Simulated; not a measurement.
Pb (Fm-3m, No. 225): the input geometry of an electronic-structure calculation (not necessarily at equilibrium).

```cif
data_structure
_symmetry_space_group_name_H-M 'Fm-3m'
_symmetry_Int_Tables_number 225
_cell_length_a 4.9500
_cell_length_b 4.9500
_cell_length_c 4.9500
_cell_angle_alpha 90.000
_cell_angle_beta 90.000
_cell_angle_gamma 90.000
_cell_volume 121.29
loop_
_atom_site_label
_atom_site_type_symbol
_atom_site_symmetry_multiplicity
_atom_site_Wyckoff_symbol
_atom_site_fract_x
_atom_site_fract_y
_atom_site_fract_z
_atom_site_occupancy
Pb1 Pb 4 a 0.00000 0.00000 0.00000 1
```

Question: What will an integrated-DPC-like image along [110] show? Simulated as the projected potential of neutral atoms (B = 0.8 Å²) blurred by a 1.30 Å probe, the thin-sample limit of integrated differential phase contrast. The display is stretched by a gamma of 0.8; percentages refer to the linear signal. Shot noise was added.

Answer: The columns repeat on a centred rectangular net of 3.50 × 4.95 Å (plane group c2mm). All columns are alike (Pb). The shortest distance between visible columns is 3.03 Å in projection. Along the beam the structure repeats every 3.50 Å (by the cell; the image doesn't show it).

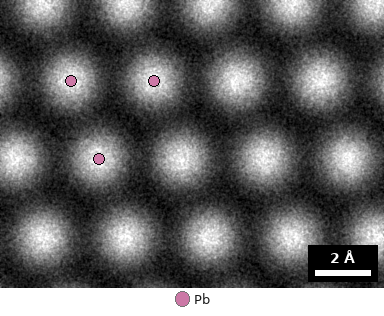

The simulated image, with the columns of the model marked in one corner.

A run of the PBE single point behind this took 2.2 s (wall time) on 4 threads (processor not recorded). The program was a development build.
